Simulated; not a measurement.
# Relaxation around Ge on the In site in InP

Ge on the In site in InP, a crystal with space group F4̄3m: neutral, in a supercell of 54 atoms whose total spin moment was set to 1 μB. The atoms were relaxed with r²SCAN.

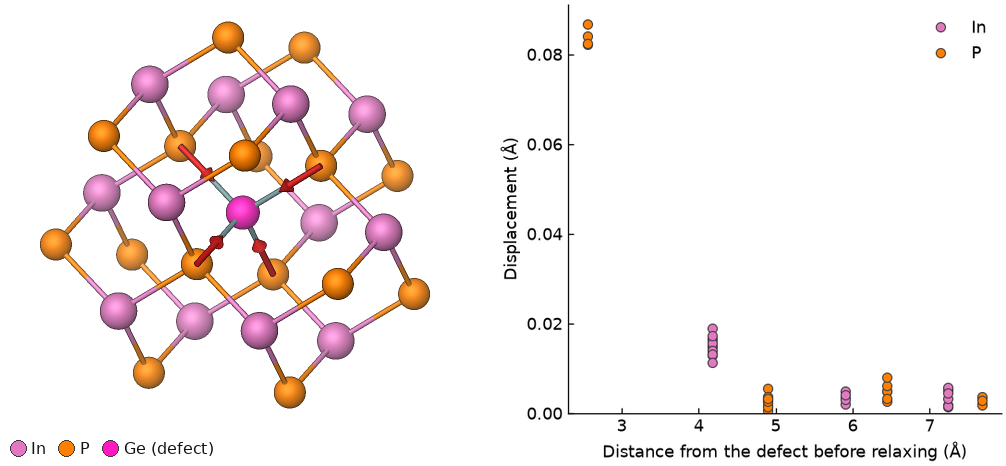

Left: the surroundings of the defect before relaxing, with arrows 17 times as long as the displacements. Right: how far each other atom moves.

The nearest neighbours of the Ge atom are four P. Their distance from it shrinks from 2.56 to 2.47 Å on average. The largest displacement of another atom is 0.09 Å; beyond 6.3 Å, half the shortest distance between a defect and its periodic image, no atom moves by more than 0.01 Å.

Measured cost: 21 min on 4 threads of Arm Neoverse V1, shared host (relaxation of atoms, r2SCAN, spin-polarised, In26GeP27, 54 atoms, k-mesh 2×2×2, cutoff 500 eV).
